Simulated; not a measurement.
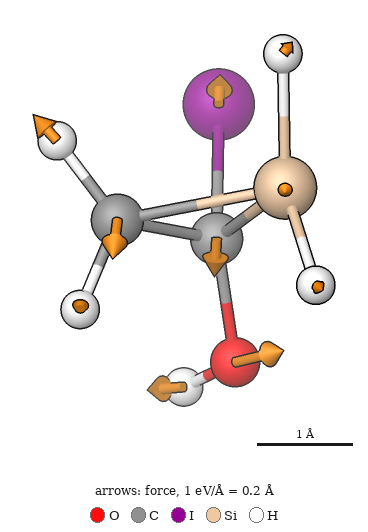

Starting geometry of C2H5IOSi (coarse preliminary run) with the computed forces as orange arrows. A ball-and-stick model, seen from a free direction.

The start comes from a force field.

Theory: RKS PBE-D4/def2-SVP.

Input
```yaml
crystal:
  periodic: [false, false, false]
  atoms:
    - {symbol: O, position_ang: [-0.772800, 0.653400, 1.536900]}
    - {symbol: C, position_ang: [0.193000, 0.331500, 0.578700]}
    - {symbol: I, position_ang: [2.119400, 0.693200, 1.234300]}
    - {symbol: C, position_ang: [0.021900, -0.924900, -0.147400]}
    - {symbol: Si, position_ang: [-0.119200, 0.637200, -1.226300]}
    - {symbol: H, position_ang: [-0.637900, 0.300400, 2.385300]}
    - {symbol: H, position_ang: [-0.992600, -1.407800, -0.052400]}
    - {symbol: H, position_ang: [0.803700, -1.565400, -0.433500]}
    - {symbol: H, position_ang: [-1.505800, 0.727200, -1.690100]}
    - {symbol: H, position_ang: [0.973300, 0.504000, -2.182500]}
basis:
  gaussian: {orbitals: def2-SVP}
hamiltonian: {xc: pbe, dispersion: d4}
relax: {f_tol: 0.03, max_steps: 200}
```

Command:
```bash
dft run in.yaml --threads 4 --pin off --events-out ev --progress --plain --max-ram 10444MiB
```

Is this structure relaxed? If not, where do the atoms go?

It isn't relaxed: the largest force vector, on O1, is 3.82 eV/Å. The final displacements have little in common with the starting forces (cosine between the two patterns 0.27). The atom that moves furthest after the best rigid fit is H10 (0.30 Å). By element the largest moves are H 0.30 Å, I 0.20 Å, Si 0.16 Å, O 0.15 Å, C 0.09 Å. Among the contacts that change: C2–I3 2.067 → 2.251 Å, C2–C4 1.461 → 1.533 Å, O1–H6 0.929 → 0.982 Å, C4–H8 1.050 → 1.102 Å. Bond angles that change, for instance: C4–Si5–H10 104.0° → 119.6°, C4–Si5–H9 107.5° → 117.1°, C2–O1–H6 116.0° → 107.8°. Among other motions, torsion angles change about O1–C2 by about 25°. The energy falls by 17.9 kcal/mol in 7 accepted moves (8 points after the start). Largest force component: 3.2 eV/Å at the start, 0.018 eV/Å at the end. The line search rejected the trial step at point 3 of the run, counted from 0. The run took 13 s on 4 threads of Arm Neoverse V1, with other jobs on the host.
